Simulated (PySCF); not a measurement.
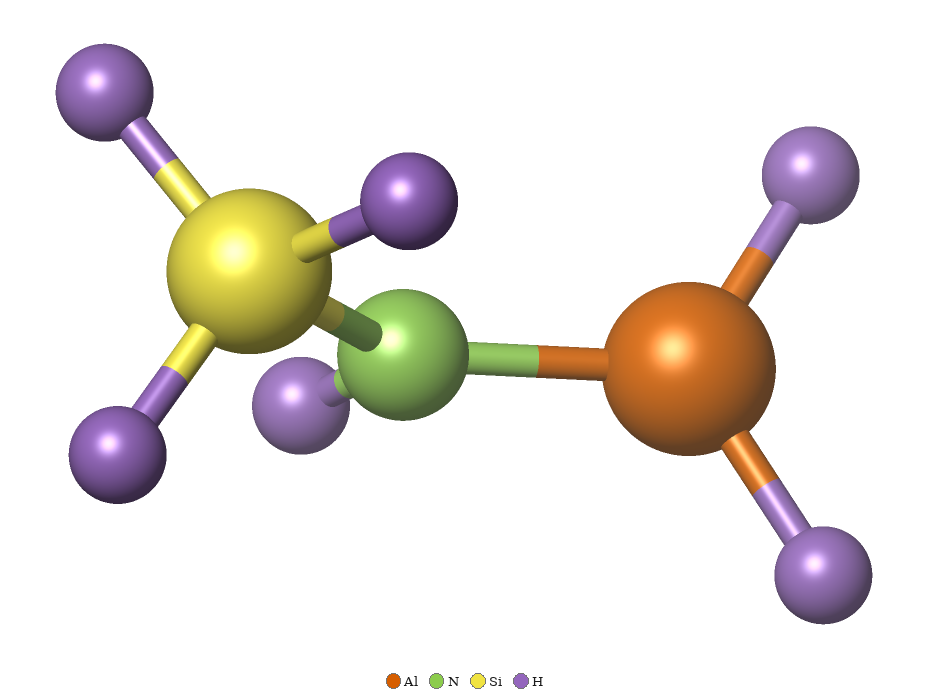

Computed geometry: GFN2-xTB optimisation. No frequency run is at hand to confirm it as a minimum. Level of theory: CAM-B3LYP/def2-SVPD, gas phase (PySCF 2.14.0). Excitations: vertical, linear response.

Give the brightest of the 8 lowest singlets at this level.

Answer. 7.10 eV.

Estimate the LUMO energy (Kohn–Sham orbital).

Answer. −0.44 eV.

Estimate the dipole moment.

Answer. 0.89 D.

Estimate the mean static polarisability.

Answer. 61.3 bohr³.

The geometry is semi-empirical. Around Al, Si such bond lengths and angles can be off by a tenth of an ångström or more and by several degrees, and values that hang on the shape move with them.

The TDDFT CAM-B3LYP/def2-SVPD run behind this (9 atoms in its input) took 7.4 s of wall time on one thread of Arm Neoverse V2, with a peak memory of 0.49 GiB. The host was shared with other jobs, which can slow a run.
